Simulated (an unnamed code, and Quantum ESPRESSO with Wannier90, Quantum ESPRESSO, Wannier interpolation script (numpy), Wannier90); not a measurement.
# 1T TaSe2 monolayer in the unnamed code and in Quantum ESPRESSO with Wannier90

Aim: run one cell of 1T TaSe2 monolayer through two programs and see how far the Hall conductivities agree.

Method: PBE, plane waves, spinors with spin–orbit coupling; Wannier interpolation, in the unnamed code, and Quantum ESPRESSO with Wannier90.

### Step 1. The starting structure

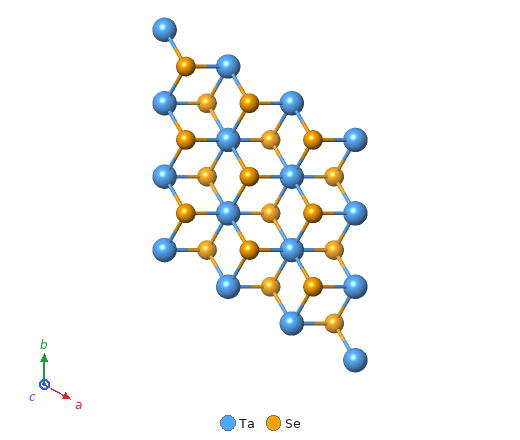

Start, viewed from above; tantalum blue, selenium orange. 3×3×1 cells are drawn. Some periodic images of atoms are drawn too.

The cell holds 3 atoms: 1 Ta and 2 Se. Cell: a = 3.979 Å, b = 3.979 Å, c = 16.350 Å, α = 90.0°, β = 90.0°, γ = 120.0°. own sheet built from covalent radii, 13 A of vacuum; start for a relaxation. Vacuum lies along c.

 

### Step 2. Coarse relaxation

The built sheet is only a guess, so atoms and in-plane cell are relaxed first, cheaply: no spin–orbit coupling and a coarse mesh. The height of the cell is held.

Contents of input.yaml:

```yaml
crystal:
  lattice:
    - [3.9788, 0.0, 0.0]
    - [-1.9894, 3.445742, 0.0]
    - [0.0, 0.0, 16.35]
  atoms:
    - { symbol: Ta, position: [0.0, 0.0, 0.5] }
    - { symbol: Se, position: [0.33333333, 0.66666667, 0.60234399] }
    - { symbol: Se, position: [0.66666667, 0.33333333, 0.39765601] }
kpoints:
  mp_grid: { grid: [5, 5, 1] }
scf:
  occupations: { method: fermi_dirac, width: 0.05 }
  max_iter: 100
  lower_state_search: "off"
hamiltonian:
  xc: pbe
  pseudopotentials: { kind: paw, paw: { folder: soft_1 } }
relax:
  adjacent_minimum: "off"
  f_tol: 0.05
  max_steps: 40
  cell: { fix: [c, alpha, beta] }
```

Started as:

```
$ dft run input.yaml --threads 4 --pin off --max-ram 10240MiB --backend cpu --events-out ev --progress --plain --runs-dir out
```

Numbers of over 12 decimals in the logs are rounded to 6 here.

The log of the run:

```text
Engine: dft, aarch64-unknown-linux-gnu
Pseudopotentials: kind: paw
Pseudopotential: Ta, paw, valence charge 13, recommended cutoff 420 eV (normal), soft_1/Ta.paw
Pseudopotential: Se, paw, valence charge 16, recommended cutoff 420 eV (normal), soft_1/Se.paw
Functional definition: PBE
  parameter kappa = 0.804
  parameter beta = 0.066725
  exchange = pbe_x(kappa = kappa, mu = beta*pi^2/3)
[...]
F+E_penalty+E_count = -20873.81044321 eV   max|allowed force component| = 1.650e-2 eV/Å   (the final SCF, on the basis selected at the relaxed cell)
  cell:  # Å, volume = 175.3090 Å³
    - [3.518665, 0, 0]
    - [-1.759332, 3.047253, 0]
    - [0, 0, 16.35]
  atoms:
    - { symbol: Ta, position: [0, 0, 0.5] }
    - { symbol: Se, position: [0.333333, 0.666667, 0.600285] }
    - { symbol: Se, position: [0.666667, 0.333333, 0.399715] }
[key lines of the parts left out:]
SCF converged after 6 iterations
Free energy (F): -20873.810443 eV
Fermi energy:    1.486498 eV
P = ⅓ Tr σ = 0.0060 GPa (0.060 kbar)
```

Elapsed: 3.2 s, on 4 threads of Arm Neoverse V2, shared host; peak memory 0.49 GiB.

Step by step:

```csv
step,energy less that of the first step (eV),largest force component (eV/Å),pressure (GPa),volume (Å³)
1,0.0000,1.9936,-6.03,224.16
2,-0.8159,0.0143,-2.62,212.34
3,-1.2108,0.4311,-0.71,191.69
4,-1.3359,0.1708,-0.01,171.99
5,-1.3448,0.0173,0.01,175.31
6*,-1.3435,0.0165,0.01,175.31
```

Relaxation steps marked * repeat the geometry before them on a plane-wave basis chosen anew for their cell, so energy and pressure can jump there.

The run keeps the 12 symmetry operations that it works with, so distortions that break them were not tested.

```csv
cell as run,before,after,change
a (Å),3.979,3.519,-11.6 %
b (Å),3.979,3.519,-11.6 %
```

The atoms that moved most (Å, along periodic axes as changes of fractional coordinates times the final cell, across vacuum about the mean position):

```csv
atom,dx,dy,dz,length
Se3,0.000,0.000,0.034,0.034
Se2,0.000,0.000,-0.034,0.034
```

Final coordinates:

```cif
data_structure
_symmetry_space_group_name_H-M 'P 1'
_symmetry_Int_Tables_number 1
_cell_length_a 3.5187
_cell_length_b 3.5187
_cell_length_c 16.3500
_cell_angle_alpha 90.000
_cell_angle_beta 90.000
_cell_angle_gamma 120.000
_cell_volume 175.31
loop_
_atom_site_label
_atom_site_type_symbol
_atom_site_fract_x
_atom_site_fract_y
_atom_site_fract_z
_atom_site_occupancy
Ta1 Ta 0.00000 0.00000 0.50000 1
Se2 Se 0.33333 0.66667 0.60029 1
Se3 Se 0.66667 0.33333 0.39971 1
```

### Step 3. Relaxation

A finer mesh and a tighter force limit finish the relaxation; a new start also renews the basis for the changed cell.

input.yaml, the sections that differ from step 2:

```yaml
crystal:
  lattice:
    - [3.5186647294, 0.0, 0.0]
    - [-1.7593323647, 3.0472530431, 0.0]
    - [0.0, 0.0, 16.35]
  atoms:
    - { symbol: Ta, position: [0.0, 0.0, 0.5] }
    - { symbol: Se, position: [0.3333333333, 0.6666666667, 0.6002850619] }
    - { symbol: Se, position: [0.6666666667, 0.3333333333, 0.3997149381] }
kpoints:
  mp_grid: { grid: [8, 8, 1] }
relax:
  adjacent_minimum: "off"
  f_tol: 0.01
  max_steps: 60
  cell: { fix: [c, alpha, beta] }
# scf, hamiltonian: as in step 2
```

The log of the run:

```text
[...]
Crystal: 3 atoms, lattice volume = 175.309 Å³
Basis set: ecut = 420 eV, 3421 PW (Γ), exchange–correlation on 48×48×240 points (8 copies of the dense FFT grid, shifted against one another)
Bands: 27, of which v1, the nominal top of the filled ones, is band 23 counted from 1 (22 counted from 0)
Symmetry: 12 space group operations
[...]
k-points: 10 of 64
[...]
0.000000      -0.000000      -0.019958
  P = ⅓ Tr σ = -0.0314 GPa (-0.314 kbar)
--- Relaxed structure (3 steps of the walk, 2 accepted, 1 SCFs on fresh bases) ---
[...]
cell:  # Å, volume = 174.0039 Å³
    - [3.505543, 0, 0]
    - [-1.752772, 3.035889, 0]
    - [0, 0, 16.35]
  atoms:
    - { symbol: Ta, position: [0, 0, 0.5] }
    - { symbol: Se, position: [0.333333, 0.666667, 0.601055] }
    - { symbol: Se, position: [0.666667, 0.333333, 0.398945] }
[key lines of the parts left out:]
SCF converged after 4 iterations
Free energy (F): -20873.770661 eV
Fermi energy:    1.419515 eV
```

Wall time 2.5 s (4 threads); peak memory 0.47 GiB.

Step by step:

```csv
step,energy less that of the first step (eV),largest force component (eV/Å),pressure (GPa),volume (Å³)
1,0.0000,0.0823,0.00,175.31
2,0.0010,0.1702,-0.25,172.87
3,-0.0016,0.0066,-0.03,174.00
4*,-0.0016,0.0065,-0.03,174.00
```

Relaxation steps marked * repeat the geometry before them on a plane-wave basis chosen anew for their cell, so energy and pressure can jump there. Relaxation step 2 was tried and not accepted.

Forces are held to the 12 operations that the run works with; a distortion that breaks them can't arise in this run.

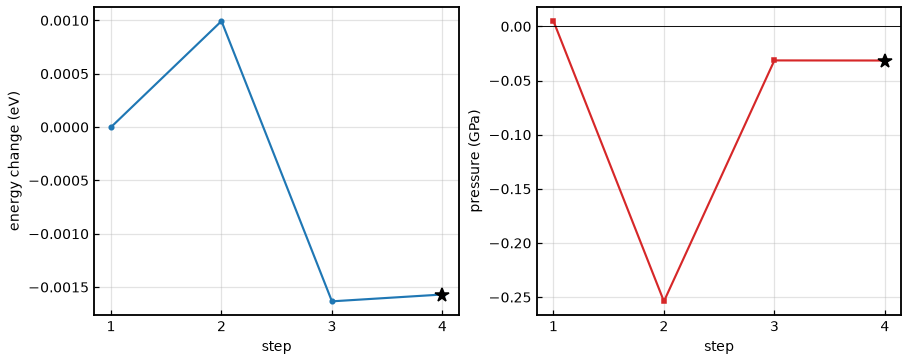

Energy and pressure along the relaxation. Stars mark steps on a basis chosen anew.

```csv
cell as run,before,after,change
a (Å),3.519,3.506,-0.4 %
b (Å),3.519,3.506,-0.4 %
```

The atoms that moved most (Å, along periodic axes as changes of fractional coordinates times the final cell, across vacuum about the mean position):

```csv
atom,dx,dy,dz,length
Se3,0.000,0.000,-0.013,0.013
Se2,0.000,0.000,0.013,0.013
```

Final coordinates:

```xyz
3
Lattice="3.5055 0.0000 0.0000 -1.7528 3.0359 0.0000 0.0000 0.0000 16.3500" Properties=species:S:1:pos:R:3
Ta    0.0000    0.0000    8.1750
Se    0.0000    2.0239    9.8272
Se    1.7528    1.0120    6.5228
```

The relaxations use PAW potentials, the runs below norm-conserving ones.

### Step 4. Self-consistent run, the unnamed code

A spin Hall current needs spin–orbit coupling here, so the states are spinors from the start. The run fixes the density and the energy scale for the windows of the Wannier step. A path through the zone is solved too, as a test for the model.

Contents of input.yaml:

```yaml
crystal:
  lattice:
    - [3.5055430793, 0.0, 0.0]
    - [-1.7527715397, 3.0358893608, 0.0]
    - [0.0, 0.0, 16.35]
  atoms:
    - { symbol: Ta, position: [0.0, 0.0, 0.5] }
    - { symbol: Se, position: [0.3333333333, 0.6666666667, 0.601054561] }
    - { symbol: Se, position: [0.6666666667, 0.3333333333, 0.398945439] }
kpoints:
  mp_grid: { grid: [7, 7, 1] }
  band_path:
    path:
      - [0.0, 0.0, 0.0]
      - [0.5, 0.0, 0.0]
      - [0.3333333333, 0.3333333333, 0.0]
      - [0.0, 0.0, 0.0]
    npoints: 15
scf:
  occupations: { method: fermi_dirac, width: 0.05 }
  n_extra_bands: 13
  max_iter: 120
  lower_state_search: "off"
hamiltonian:
  xc: pbe
  pseudopotentials: { kind: nc_fr }
magnetization:
  noncollinear: true
  spin_orbit: true
basis:
  ecutwfc: 940.0
output:
  write_bands: true
  eigenvalues: true
checkpoint:
  write: ck
```

The log of the run:

```text
Warning: basis.ecutwfc = 940 eV is below the records' recommended 1170.089609 eV, and the density's cutoff is lower with it unless basis.ecutrho_ratio is high enough to keep the records' density cutoff: compare with a run at a higher cutoff
[...]
k-point 0: bands = [... 41 lower, 1.3691, 1.6866, 1.6866, 1.7315, 1.7315, 1.8993, 1.8993, 2.1116, ... 9 higher]
  k-point 1: bands = [... 41 lower, -0.1132, 0.6535, 0.6535, 1.6767, 1.6767, 2.6372, 2.6372, 2.8761, ... 9 higher]
  k-point 2: bands = [... 41 lower, -0.4580, 0.1675, 0.1675, 1.0652, 1.0652, 3.2255, 3.2255, 3.4886, ... 9 higher]
  k-point 7: bands = [... 41 lower, -1.6582, -1.2578, -1.2578, 2.6604, 2.6604, 2.8996, 2.8996, 3.8519, ... 9 higher]
[key lines of the parts left out:]
SCF converged after 7 iterations
Magnetization: |M| = 0.0000 μB,  M = (+0.0000, +0.0000, +0.0000) μB
Free energy (F): -8374.013771 eV
Fermi energy:    1.740378 eV
```

The job ended after 51 s (4 threads; peak memory 2.4 GiB; 3.3 min of CPU time).

This step gave:

```yaml
fermi_energy: 1.740 eV
```

The run, held to time reversal, converged; its Fermi energy lies at 1.74 eV on this program's zero.

The cutoff lies under the one recommended for these potentials, to save time; total energies need not be converged at it.

### Step 5. Topological invariants

The run restarts from the converged density, follows the filled states over planes of the zone, and reads parities where the symmetry of the state allows it.

input.yaml, the sections that differ from step 4:

```yaml
kpoints:
  mp_grid: { grid: [7, 7, 1] }
checkpoint:
  read: ck
output:
  topological_invariants: true
# crystal, scf, hamiltonian, magnetization, basis: as in step 4
```

The log of the run:

```text
[...]
Crystal: 3 atoms, lattice volume = 174.004 Å³
Basis set: ecut = 940 eV, 11379 PW (Γ)
Bands: 58, of which v1, the nominal top of the filled ones, is band 45 counted from 1 (44 counted from 0)
Symmetry: 12 space group operations + 12 with time reversal
[...]
k-points: 8 of 49
[...]
smallest gap kept 0 eV, known to 2.4e-4 eV, at k = (0.4286, 0.4286, 0.0000) in reciprocal vectors, cells: 16
  smallest direct gap kept (no minimum is searched for): 0 eV, known to 2.4e-4 eV, at k = (0.0000, 0.0000, 0.0000) in reciprocal vectors
  plane       ν
  k3 = 0      –   in a cell that reaches it, or an image of one, bands 45 and 46 touch: smallest gap kept 0 eV, known to 2.4e-4 eV, at k = (0.0000, 0.0000, 0.0000) in reciprocal vectors
[key lines of the parts left out:]
Converged-ψ floor refinement (derivative, response, wavefunction or occupation consumer): ⟨swp⟩=7.5  Hψ=2046  notcnv=0
SCF converged after 3 iterations
Magnetization: |M| = 0.0000 μB,  M = (+0.0000, +0.0000, +0.0000) μB
Free energy (F): -8374.013771 eV
Fermi energy:    1.740261 eV
```

Run time: 13 s. Hardware: 4 threads; peak memory 1.8 GiB; 44 s of CPU time.

Planes of the zone:

```csv
normal,place,result
b3,centre,bands touch or are unresolved
```

With an odd number of electrons, Kramers partners tie the last filled band to the next, so the system conducts and no index is defined.

### Step 6. Overlaps and projections

Hall sums need up to millions of k-points, far too many to solve directly. Wannier functions carry the Hamiltonian from a coarse mesh to any point. States in the frozen window are kept exactly on the mesh, and the wide outer window gives the s and p orbitals states to project on.

Trial orbitals: Ta 6s, Ta 5d, Se 4s and Se 4p (28 spinor functions). The windows are counted from the Fermi energy of the run before: outer to 11.0 eV above it, frozen to 3.0 eV.

input.yaml: that of step 5 with these lines changed.

```diff
@@ -26,3 +26,12 @@
   read: ck
+  post_process_only: true
 output:
-  topological_invariants: true
+  wannier:
+    kmesh: [5, 5, 1]
+    projections:
+      - { species: Ta, l: s, shell: 6 }
+      - { species: Ta, l: d, shell: 5 }
+      - { species: Se, l: s, shell: 4 }
+      - { species: Se, l: p, shell: 4 }
+    seedname: w
+    disentanglement: { window: [-12.99, 12.76], frozen_window: [-12.99, 4.74] }
```

The log of the run:

```text
[...]
Crystal: 3 atoms, lattice volume = 174.004 Å³
Basis set: ecut = 940 eV, 11379 PW (Γ)
Bands: 58, of which v1, the nominal top of the filled ones, is band 45 counted from 1 (44 counted from 0)
Symmetry: 12 space group operations + 12 with time reversal
[...]
k-points: 8 of 49
Projection manifold: j_resolved (fully-relativistic pseudo-atomic orbitals)
[...]
--- Band table (eV; the first three rows and the last of 8) ---
  k-point 0: bands = [... 41 lower, 1.3691, 1.6866, 1.6866, 1.7315, 1.7315, 1.8993, 1.8993, 2.1116, ... 9 higher]
  k-point 1: bands = [... 41 lower, -0.1132, 0.6535, 0.6535, 1.6767, 1.6767, 2.6372, 2.6372, 2.8761, ... 9 higher]
  k-point 2: bands = [... 41 lower, -0.4580, 0.1675, 0.1675, 1.0652, 1.0652, 3.2255, 3.2255, 3.4886, ... 9 higher]
  k-point 7: bands = [... 41 lower, -1.6582, -1.2578, -1.2578, 2.6604, 2.6604, 2.8996, 2.8996, 3.8519, ... 9 higher]
[key lines of the parts left out:]
Magnetization: |M| = 0.0000 μB,  M = (+0.0000, +0.0000, +0.0000) μB
Free energy (F): -8374.013771 eV
Fermi energy:    1.740378 eV
```

It took 51 s on 4 threads; peak memory 1.8 GiB.

The run warns that some states missed the solver's threshold; the test on the path below shows whether that reached the model.

The run wrote the overlaps, projections and energies for the next step.

### Step 7. Berry-phase sums

Now the model is summed over the zone. Several meshes show the convergence; the finer ones use the symmetry of the state to skip equivalent points.

A script picks the subspace from the projections, lowers the spread by a short descent, and takes spin and orbital operators from the orthonormalised projections. Pairs of states closer than 0.02 eV are damped in the spin and orbital sums (the key broadening serves the optics alone). Meshes are rounded to multiples of the Wannier mesh, and the results are averaged over the point group, which imposes its zeros and equalities. The tops of the windows are set anew from the energies on the Wannier mesh. The cell holds 16.4 Å along the normal, vacuum included. Logs give S/cm of that cell; tables and results give the sheet's conductance, and components with a current or field along the normal have no meaning.

Contents of berry.in:

```
seed = w
model = projections
fermi_energy = 1.74038
temperature = 100
threads = 4
electrons = 17
meshes = 55 55 1  115 115 1  170 170 1
reduce_mesh = true
outer_window = -12.99 12.26
frozen_window = -12.99 4.74
subspace_iterations = 15
spread_steps = 150
start = atomic
broadening = 0.2
bands_file = bands.tsv
path = 0 0 0  0.5 -0 -0  0.33333333 0.33333333 -0  0 0 0
check_window = 1.5
```

Started as:

```
$ python berry.py berry.in
```

The log of the run:

```text
Wannier interpolation of Berry-phase quantities

 bands 78, functions 28, k-points 25 (5 5 1), neighbours 8
 states in the outer window: 44 to 48; frozen: 22 to 24
 subspace: Omega_I = 43.2965 A^2 after 15 iterations; least singular value of the projections 3.66e-01; spread descent 150 steps; share on the trial orbitals 0.9880
 total spread 50.2783 A^2
   n      centre (A)                     spread (A^2)
   1    0.0000    0.0000    8.1749     2.5572
   2    0.0000    0.0000    8.1751     2.5572
   3    0.0000    0.0000    8.1747     2.8118
   4    0.0000    0.0000    8.1752     2.8127
   5    0.0000    0.0000    8.1750     1.8589
   6    0.0000    0.0000    8.1750     1.8590
[...]
sums are averaged over 24 operations of the point group (12 with time reversal)
 Fermi level of the model for 17 electrons at 100 K: 1.7259 eV (-15 meV from the typed one)

 bands on the path within 1.5 eV of the Fermi level: miss against the run's own, r.m.s. 32.7 meV, largest 93 meV (426 levels)
 model ready after 4 s

 anomalous Hall conductivity at the Fermi level (S/cm)
   mesh            T = 0: yz          zx          xy    |  T: yz          zx          xy       seconds   points summed
   55   55    1          0.0         0.0         0.0  |         0.0         0.0         0.0       1.0      3025
  115  115    1          0.0         0.0         0.0  |         0.0         0.0         0.0       0.5      1400
  170  170    1          0.0         0.0         0.0  |         0.0         0.0         0.0       1.0      2850
 mesh 55 55 1: spin Hall z:xy x:yz y:zx    -142.7     -15.8     -13.8; orbital     -66.0      93.9     147.4; Nernst   0.000   0.000   0.000
 mesh 115 115 1: spin Hall z:xy x:yz y:zx    -173.9     -15.9     -12.2; orbital     -62.4      94.2     194.8; Nernst   0.000   0.000   0.000
 mesh 170 170 1: spin Hall z:xy x:yz y:zx    -164.6     -15.9     -12.6; orbital     -65.0      94.3     173.5; Nernst   0.000   0.000   0.000
 largest part removed by the averaging on the shifted mesh 55 55 1 (noise of model and mesh): ahc 0, shc 9, ohc 28

 at the Fermi level, T = 100 K: states below 16.999, density of states 1.804 /eV a cell
[...]
plasma energies xx yy zz (eV):    3.177    3.177    0.000
[...]
spin Hall conductivity ((hbar/e) S/cm); rows current, columns field
   x        66.9        0.0        0.0
             0.0      -66.9      -15.9
             0.0       12.6        0.0
   y         0.0      -66.9       15.9
           -66.9        0.0        0.0
           -12.6        0.0        0.0
   z         0.0     -164.6        0.0
           164.6        0.0        0.0
             0.0        0.0        0.0
 orbital (atom-centred) Hall conductivity ((hbar/e) S/cm); rows current, columns field
   x      -244.6        0.0        0.0
             0.0      244.6       94.3
             0.0     -173.5        0.0
   y         0.0      244.6      -94.3
           244.6        0.0        0.0
           173.5        0.0        0.0
   z         0.0      -65.0        0.0
            65.0        0.0        0.0
             0.0        0.0        0.0
[...]
done after 6 s
```

Elapsed: 6.5 s, on 4 threads; peak memory 0.15 GiB.

The model follows the run's bands within 1.5 eV of the Fermi energy to 33 meV r.m.s. and 93 meV at worst, inside the 50 and 400 meV that were set as limits.

On the meshes from coarse to fine the spin Hall component z:xy at 100 K reads -0.602, -0.734 and -0.695 (hbar/e) e²/h. The last step changes it by about 6 %.

T = 100 K, mesh [170, 170, 1]. The spin Hall conductivity, z:xy by shift of the Fermi energy, zero at the neutral filling:

```csv
shift of the Fermi energy (eV),"spin Hall conductivity, z:xy ((hbar/e) e²/h)"
-1.50,0.121
-1.25,0.139
-1.00,0.109
-0.75,0.058
-0.50,-0.004
-0.25,-0.311
0.00,-0.695
0.25,-0.522
0.50,-0.37
0.75,-0.497
1.00,-0.687
1.25,-0.423
1.50,-0.268
```

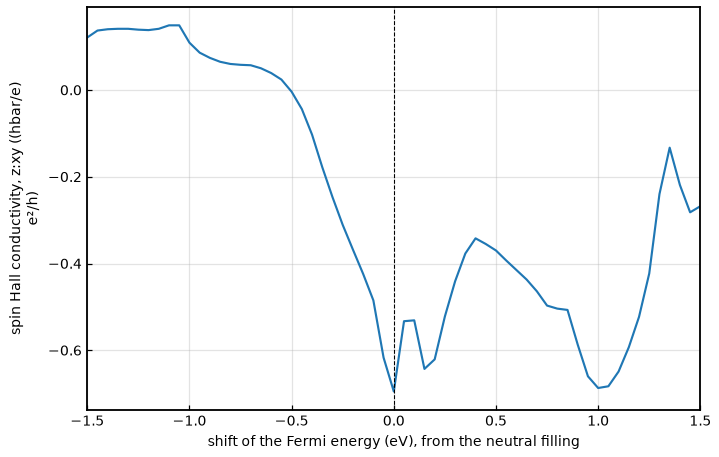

Spin Hall conductivity, z:xy, plotted against shift of the Fermi energy.

### Step 8. Self-consistent run, Quantum ESPRESSO

The second program starts from the same cell.

Contents of scf.in:

```
&control
  calculation = 'scf', prefix = 'w', outdir = './tmp', pseudo_dir = './pseudo'
/
&system
  ibrav = 0, nat = 3, ntyp = 2
  ecutwfc = 73
  occupations = 'smearing', smearing = 'fd', degauss = 0.003675
  nbnd = 59
  noncolin = .true., lspinorb = .true.
/
&electrons
  conv_thr = 1e-09, mixing_beta = 0.4, mixing_mode = 'plain', electron_maxstep = 100
/
CELL_PARAMETERS angstrom
 3.50554308 0.00000000 -0.00000000
 -1.75277154 3.03588936 -0.00000000
 -0.00000000 -0.00000000 16.35000000
ATOMIC_SPECIES
 Ta 1.0 Ta.upf
 Se 1.0 Se.upf
ATOMIC_POSITIONS crystal
 Ta -0.00000000 0.00000000 0.50000000
 Se 0.33333333 0.66666667 0.60105456
 Se 0.66666667 0.33333333 0.39894544
K_POINTS automatic
 7 7 1 0 0 0
```

Started as:

```
$ OMP_NUM_THREADS=1 mpirun -n 4 pw.x -nk 4 -in scf.in > scf.out
```

The log of the run:

```text
[excerpt: banner, timings and solver notes left out]
Program PWSCF v.7.5 starts
     bravais-lattice index     =            0
     lattice parameter (alat)  =       6.6245  a.u.
     unit-cell volume          =    1174.2366 (a.u.)^3
     number of atoms/cell      =            3
     number of atomic types    =            2
     number of electrons       =        45.00
     number of Kohn-Sham states=           59
[...]
Called by electrons:
     Called by c_bands:
     Called by *egterg:
     Called by h_psi:
     General routines
     Parallel routines
=------------------------------------------------------------------------------=
   JOB DONE.
=------------------------------------------------------------------------------=
=------------------------------------------------------------------------------=
   JOB DONE.
=------------------------------------------------------------------------------=
[key lines of the parts left out:]
!    total energy              =    -615.49062309 Ry
the Fermi energy is     1.7408 ev
convergence has been achieved in  10 iterations
```

This step gave:

```
Fermi energy : 1.741 eV
```

The run, held to time reversal, converged; its Fermi energy lies at 1.74 eV on this program's zero.

(Continued in part 2 of 2.)

[Logs and program files are shortened in this print: banners, set-up blocks, solver, clock and traceback lines can be left out without a mark of their own.]

[Logs are printed without paths, hosts, clocks, repeated set-up lines and the standing remarks that a program may print on its own settings, such as how far it seeks lower states.]

[Hosts, paths, dates, database ids (printed as entryN), source tags and the programs' standing remarks are cut or masked in the printed files.]

[Where a cell is said to come from a database of computed structures, the database is the Materials Project.]

[Lattice constants of own cells that a recipe calls measured were typed without a cited source.]
